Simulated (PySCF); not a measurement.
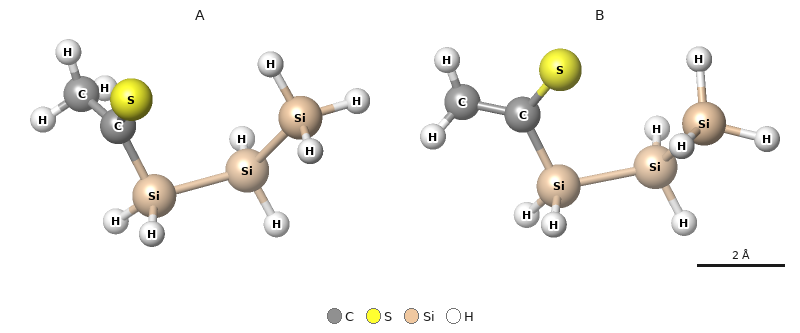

Two geometries of C₂H₁₀SSi₃, drawn at one scale. One is the start of a relaxation, the other its converged end. Style: ball-and-stick. Shown at a tilt.

Method: PBE0-D3(BJ)/def2-SVP geometry optimisation, gas phase in PySCF 2.14.0, density-fitted response routines. 

**Which geometry has the lower energy?**

Structure B is the relaxed one. The start comes from GFN2-xTB. The S atom moves most after the best rigid fit: 1.30 Å. Largest moves by element: S 1.30 Å, H 1.09 Å, C 0.53 Å, Si 0.34 Å. Among the contacts that change: H–Si 1.466 → 1.500 Å, Si–Si 2.320 → 2.349 Å, C–Si 1.895 → 1.909 Å, C–H 1.091 → 1.104 Å. Among the angles between lasting bonds that change: C–Si–H 105.1° → 110.2°, H–Si–H 102.9° → 107.8°, Si–Si–H 117.7° → 113.1°. Among other motions, groups turn about C–Si by about 40°, Si–Si by about 30°. After 16 geometry steps the energy has fallen by 20.1 kJ/mol. Largest force component: 0.66 eV/Å at the start, 0.0093 eV/Å at the end. The forces were under the threshold at step 11 (counted from 0), but the run went on from there.

Run time: the PBE0-D3(BJ)/def2-SVP geometry optimisation behind this (16 atoms in its input) took 2.5 min of wall time on one thread (processor not recorded).
